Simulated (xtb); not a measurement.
BAs2H7 (charge −1): geometry relaxation (part 1 of 4)

BAs2H7, charge −1, multiplicity 2, computed with GFN1-xTB (xtb 6.7.1 later snapshot).

The geometry comes from this level: GFN2-xTB.

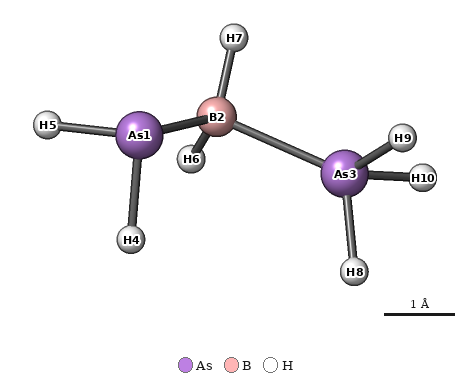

*The input geometry (ball-and-stick view, seen at a tilt; atoms are numbered from 1 in the order of the input).*

Bond lengths as drawn: As–B 2.07 to 2.08 Å, As–H 1.49 to 1.52 Å and B–H 1.19 to 1.20 Å.

**Key numbers**

| quantity | value |
| --- | --- |
| outcome | converged |
| electrons treated | 21 |
| total energy | −10.037496 hartree |
| dispersion energy | −0.003517 hartree |
| basis functions | 38 |
| hardware | 1 thread of Arm Neoverse N1, 98 GiB of memory available, shared host |
| peak memory | 0.075 GiB |

The record of the run, not the program, notes: no spin polarisation: high-spin states lie too high.

**Input file (coord)**
```
$coord
     -3.528439928117      0.993145564797     -0.930425554721  as
      0.348087552156      1.575974896154     -0.656868800920  b
      1.629491940004     -1.271766784612      1.704665245241  as
     -3.306888437266     -1.401420894022     -2.505096539849  h
     -3.803508462818      2.486822888224     -3.344701857020  h
      1.526842016914      1.271521120216     -2.554777439665  h
      0.906482724722      3.467534055121      0.445616317448  h
      1.200788671371     -3.978591588265      1.099291481217  h
      0.690354747848     -1.514898947806      4.339056846537  h
      4.336789175187     -1.628320309806      2.403259198993  h
$end
```

Run as:
```bash
xtb coord --gfn 1 -o --dipole -c -1 --uhf 1 -P 1 > coord.out
```

**Output**
```
* xtb version 6.7.1
   ID    Z sym.   atoms
    1   33 as     1, 3
    2    5 b      2
    3    1 h      4-10

           -------------------------------------------------
          |                Calculation Setup                |
           -------------------------------------------------

          program call               : xtb coord --gfn 1 -o --dipole -c -1 --uhf 1 -P 1
          coordinate file            : coord
          omp threads                :                     1

           -------------------------------------------------
          |                 G F N 1 - x T B                 |
           -------------------------------------------------

      * Hamiltonian:
        H0-scaling (s, p, d)           1.850000    2.250000    2.000000
        zeta-weighting                 0.000000
      * Dispersion:
        s8                             2.400000
        a1                             0.630000
        a2                             5.000000
        s9                             0.000000
      * Repulsion:
        kExp                           1.500000
        rExp                           1.000000
      * Coulomb:
        alpha                          2.000000
        third order                    atomic
        anisotropic                    false
      * Halogen bond correction:
        rad-scale                      1.300000
        damping                        0.440000

          ...................................................
          :                      SETUP                      :
          :.................................................:
          :  # basis functions                  38          :
          :  # atomic orbitals                  36          :
          :  # shells                           22          :
          :  # electrons                        21          :
          :  # halogen bonds                     0          :
          :  max. iterations                   250          :
          :  Hamiltonian                  GFN1-xTB          :
          :  restarted?                      false          :
          :  GBSA solvation                  false          :
          :  PC potential                    false          :
          :  electronic temp.          300.0000000     K    :
          :  accuracy                    1.0000000          :
          :  -> integral cutoff          0.2500000E+02      :
          :  -> integral neglect         0.1000000E-07      :
          :  -> SCF convergence          0.1000000E-05 Eh   :
          :  -> wf. convergence          0.2000000E-04 e    :
          :  Broyden damping             0.4000000          :
          :  net charge                         -1          :
          :  unpaired electrons                  1          :
          ...................................................

 iter      E             dE          RMSdq      gap      omega  full diag
   1     -9.3993762 -0.939938E+01  0.762E+00    0.59       0.0  T
   2     -9.2900083  0.109368E+00  0.666E+00    0.16       1.0  T
   3     -9.3807743 -0.907660E-01  0.456E+00    0.80       1.0  T
   4     -9.3793049  0.146934E-02  0.430E+00    0.29       1.0  T
   5     -9.9672310 -0.587926E+00  0.126E+00    0.15       1.0  T
   6    -10.0160641 -0.488331E-01  0.362E-01    0.30       1.0  T
   7    -10.0181727 -0.210856E-02  0.112E-01    0.28       1.0  T
   8    -10.0180909  0.817737E-04  0.918E-02    0.32       1.0  T
   9    -10.0184291 -0.338248E-03  0.227E-02    0.29       1.4  T
  10    -10.0184457 -0.165960E-04  0.622E-03    0.29       5.1  T
  11    -10.0184463 -0.595944E-06  0.112E-03    0.29      28.2  T
  12    -10.0184464 -0.258779E-07  0.366E-04    0.29      86.4  T
  13    -10.0184464 -0.351974E-08  0.514E-05    0.29     615.7  T
  14    -10.0184464 -0.777849E-10  0.159E-05    0.29    1987.8  T

   *** convergence criteria satisfied after 14 iterations ***

         #    Occupation            Energy/Eh            Energy/eV
      -------------------------------------------------------------
         1        2.0000           -0.5252309             -14.2923
       ...           ...                  ...                  ...
         5        2.0000           -0.2960136              -8.0549
         6        2.0000           -0.2510295              -6.8309
         7        2.0000           -0.2408414              -6.5536
         8        2.0000           -0.2284716              -6.2170
         9        2.0000           -0.2077850              -5.6541
        10        2.0000           -0.1487350              -4.0473
        11        0.9966            0.0244651               0.6657 (HOMO)
        12        0.0034            0.0352658               0.9596 (LUMO)
        13                          0.0632454               1.7210
        14                          0.0754005               2.0518
        15                          0.0848769               2.3096
        16                          0.0984460               2.6789
       ...                                ...                  ...
        36                          1.4325382              38.9813
      -------------------------------------------------------------
                  HL-Gap            0.0108007 Eh            0.2939 eV
             Fermi-level           -0.0161348 Eh           -0.4390 eV

 SCC (total)                   0 d,  0 h,  0 min,  0.013 sec
 SCC setup                      ...        0 min,  0.000 sec (  0.810%)
 Dispersion                     ...        0 min,  0.000 sec (  0.352%)
 classical contributions        ...        0 min,  0.000 sec (  0.082%)
 integral evaluation            ...        0 min,  0.002 sec ( 19.859%)
 iterations                     ...        0 min,  0.005 sec ( 39.034%)
 molecular gradient             ...        0 min,  0.005 sec ( 38.266%)
 printout                       ...        0 min,  0.000 sec (  1.481%)

         :::::::::::::::::::::::::::::::::::::::::::::::::::::
         ::                     SUMMARY                     ::
         :::::::::::::::::::::::::::::::::::::::::::::::::::::
         :: total energy              -9.961959615688 Eh    ::
         :: gradient norm              0.085245527598 Eh/a0 ::
         :: HOMO-LUMO gap              0.293902276768 eV    ::
         ::.................................................::
         :: SCC energy               -10.018446363160 Eh    ::
         :: -> electrostatic           0.104797013633 Eh    ::
         :: repulsion energy           0.060007722307 Eh    ::
         :: dispersion energy         -0.003520974835 Eh    ::
         :: halogen bond corr.         0.000000000000 Eh    ::
         :: add. restraining           0.000000000000 Eh    ::
         :: total charge              -1.000000000000 e     ::
         :::::::::::::::::::::::::::::::::::::::::::::::::::::

      -----------------------------------------------------------
     |                   =====================                   |
     |                        A N C O P T                        |
     |                   =====================                   |
     |               Approximate Normal Coordinate               |
     |                Rational Function Optimizer                |
      -----------------------------------------------------------

          ...................................................
          :                      SETUP                      :
          :.................................................:
          :   optimization level            normal          :
          :   max. optcycles                   200          :
          :   ANC micro-cycles                  20          :
          :   degrees of freedom                24          :
          :.................................................:
          :   RF solver                   davidson          :
          :   write xtbopt.log                true          :
          :   linear?                        false          :
          :   energy convergence         0.5000000E-05 Eh   :
          :   grad. convergence          0.1000000E-02 Eh/α :
          :   maximum RF displ.          1.0000000          :
          :   Hlow (freq-cutoff)         0.1000000E-01      :
          :   Hmax (freq-cutoff)         5.0000000          :
          :   S6 in model hess.         20.0000000          :
          ...................................................

generating ANC from exact Hessian ...
Using Lindh-Hessian (1995)
 Shifting diagonal of input Hessian by    1.1733461167169862E-002
 Lowest  eigenvalues of input Hessian
    0.010000    0.000000    0.000000    0.000000    0.000000    0.000000
    0.000000    0.011756    0.011850    0.015280    0.015719    0.016710
    0.017832    0.020168    0.021018    0.023054    0.026839    0.026982
 Highest eigenvalues
    0.420394    0.476539    0.482430    0.531894    0.603060    0.755497

........................................................................
.............................. CYCLE    1 ..............................
........................................................................

 iter      E             dE          RMSdq      gap      omega  full diag
   1    -10.0184464 -0.100184E+02  0.894E-06    0.29       0.0  T
   2    -10.0184464  0.331948E-10  0.268E-05    0.29    1177.9  T
   3    -10.0184464 -0.357883E-10  0.302E-06    0.29   10467.1  T
     SCC iter.                  ...        0 min,  0.001 sec
     gradient                   ...        0 min,  0.005 sec
 * total energy  :    -9.9619596 Eh     change       -0.7032597E-11 Eh
   gradient norm :     0.0852457 Eh/α   predicted     0.0000000E+00 (-100.00%)
   displ. norm   :     0.5985912 α      lambda       -0.3113195E-01
   maximum displ.:     0.3452946 α      in ANC's #11, #7, #5, ...

........................................................................
.............................. CYCLE    2 ..............................
........................................................................

 iter      E             dE          RMSdq      gap      omega  full diag
   1    -10.0194756 -0.100195E+02  0.641E-01    1.38       0.0  T
   2     -9.9068932  0.112582E+00  0.166E+00    1.25       1.0  T
   3    -10.0281176 -0.121224E+00  0.331E-01    1.34       1.0  T
   4    -10.0316039 -0.348630E-02  0.161E-01    1.32       1.0  T
   5    -10.0318432 -0.239238E-03  0.553E-02    1.31       1.0  T
   6    -10.0318795 -0.363651E-04  0.161E-02    1.31       2.0  T
   7    -10.0318907 -0.112012E-04  0.217E-03    1.31      14.5  T
   8    -10.0318908 -0.542694E-07  0.107E-03    1.31      29.5  T
   9    -10.0318908 -0.264595E-07  0.158E-04    1.31     199.8  T
  10    -10.0318908 -0.980549E-11  0.636E-05    1.31     497.1  T
     SCC iter.                  ...        0 min,  0.003 sec
     gradient                   ...        0 min,  0.005 sec
 * total energy  :    -9.9857073 Eh     change       -0.2374766E-01 Eh
   gradient norm :     0.0451286 Eh/α   predicted    -0.2114345E-01 ( -10.97%)
   displ. norm   :     0.8567802 α      lambda       -0.3329785E-01
   maximum displ.:     0.5692210 α      in ANC's #7, #5, #13, ...

........................................................................
.............................. CYCLE    3 ..............................
........................................................................

 iter      E             dE          RMSdq      gap      omega  full diag
   1    -10.0271880 -0.100272E+02  0.758E-01    2.44       0.0  T
   2     -9.9870515  0.401365E-01  0.133E+00    1.48       1.0  T
   3    -10.0423328 -0.552813E-01  0.230E-01    2.07       1.0  T
   4    -10.0413328  0.100001E-02  0.294E-01    1.94       1.0  T
   5    -10.0432155 -0.188273E-02  0.671E-02    1.99       1.0  T
   6    -10.0431902  0.252984E-04  0.351E-02    2.02       1.0  T
   7    -10.0432276 -0.373336E-04  0.216E-03    2.00      14.7  T
   8    -10.0432277 -0.143196E-06  0.628E-04    2.00      50.3  T
   9    -10.0432277 -0.847079E-08  0.926E-05    2.00     341.5  T
  10    -10.0432277 -0.327471E-10  0.431E-05    2.00     734.2  T
     SCC iter.                  ...        0 min,  0.003 sec
     gradient                   ...        0 min,  0.005 sec
 * total energy  :   -10.0078262 Eh     change       -0.2211891E-01 Eh
   gradient norm :     0.0559309 Eh/α   predicted    -0.2887041E-01 (  30.52%)
   displ. norm   :     0.5648548 α      lambda       -0.1439887E-01
   maximum displ.:     0.4852431 α      in ANC's #7, #4, #5, ...

........................................................................
.............................. CYCLE    4 ..............................
........................................................................

 iter      E             dE          RMSdq      gap      omega  full diag
   1    -10.0497060 -0.100497E+02  0.230E-01    2.60       0.0  T
   2    -10.0486306  0.107549E-02  0.284E-01    2.34       1.0  T
   3    -10.0505632 -0.193267E-02  0.727E-02    2.47       1.0  T
   4    -10.0505755 -0.122929E-04  0.440E-02    2.44       1.0  T
   5    -10.0505893 -0.137882E-04  0.297E-02    2.44       1.1  T
   6    -10.0506004 -0.110647E-04  0.436E-03    2.45       7.3  T
   7    -10.0506005 -0.117624E-06  0.420E-04    2.45      75.3  T
   8    -10.0506005 -0.168961E-08  0.702E-05    2.45     450.6  T
   9    -10.0506005 -0.491056E-10  0.910E-06    2.45    3476.6  T
     SCC iter.                  ...        0 min,  0.003 sec
     gradient                   ...        0 min,  0.005 sec
 * total energy  :   -10.0185223 Eh     change       -0.1069611E-01 Eh
   gradient norm :     0.0508416 Eh/α   predicted    -0.9496491E-02 ( -11.22%)
   displ. norm   :     0.5578447 α      lambda       -0.1527120E-01
   maximum displ.:     0.4210576 α      in ANC's #7, #14, #6, ...

........................................................................
.............................. CYCLE    5 ..............................
........................................................................

 iter      E             dE          RMSdq      gap      omega  full diag
   1    -10.0631862 -0.100632E+02  0.410E-01    3.02       0.0  T
   2    -10.0631803  0.583303E-05  0.219E-01    3.06       1.0  T
   3    -10.0626085  0.571822E-03  0.253E-01    2.95       1.0  T
   4    -10.0640137 -0.140520E-02  0.811E-02    3.01       1.0  T
   5    -10.0640497 -0.360227E-04  0.342E-02    3.01       1.0  T
   6    -10.0640725 -0.227292E-04  0.125E-02    3.02       2.5  T
   7    -10.0640738 -0.131426E-05  0.993E-04    3.02      31.9  T
   8    -10.0640738 -0.742630E-08  0.160E-04    3.02     198.0  T
   9    -10.0640738 -0.214428E-09  0.308E-05    3.02    1026.3  T
     SCC iter.                  ...        0 min,  0.003 sec
     gradient                   ...        0 min,  0.005 sec
 * total energy  :   -10.0287394 Eh     change       -0.1021714E-01 Eh
   gradient norm :     0.0230639 Eh/α   predicted    -0.1001174E-01 (  -2.01%)
   displ. norm   :     0.4869456 α      lambda       -0.6725703E-02
   maximum displ.:     0.3401292 α      in ANC's #7, #13, #12, ...

........................................................................
.............................. CYCLE    6 ..............................
........................................................................

 iter      E             dE          RMSdq      gap      omega  full diag
   1    -10.0728372 -0.100728E+02  0.250E-01    3.30       0.0  T
   2    -10.0728012  0.359509E-04  0.112E-01    3.31       1.0  T
   3    -10.0727058  0.954362E-04  0.153E-01    3.26       1.0  T
   4    -10.0730786 -0.372817E-03  0.515E-02    3.28       1.0  T
   5    -10.0731009 -0.223219E-04  0.235E-02    3.28       1.3  T
   6    -10.0731077 -0.675690E-05  0.324E-03    3.28       9.8  T
   7    -10.0731078 -0.137438E-06  0.380E-04    3.28      83.3  T
   8    -10.0731078 -0.147023E-08  0.542E-05    3.28     583.3  T
   9    -10.0731078 -0.210747E-10  0.587E-06    3.28    5389.7  T
     SCC iter.                  ...        0 min,  0.003 sec
     gradient                   ...        0 min,  0.005 sec
 * total energy  :   -10.0320986 Eh     change       -0.3359172E-02 Eh
   gradient norm :     0.0188341 Eh/α   predicted    -0.4160240E-02 (  23.85%)
   displ. norm   :     0.2635495 α      lambda       -0.2142357E-02
   maximum displ.:     0.1155662 α      in ANC's #5, #1, #12, ...
```

Timing: the xtb run behind this (10 atoms in its input) took 0.24 s on one thread of Arm Neoverse N1. The machine was shared with other jobs, which can slow a run.
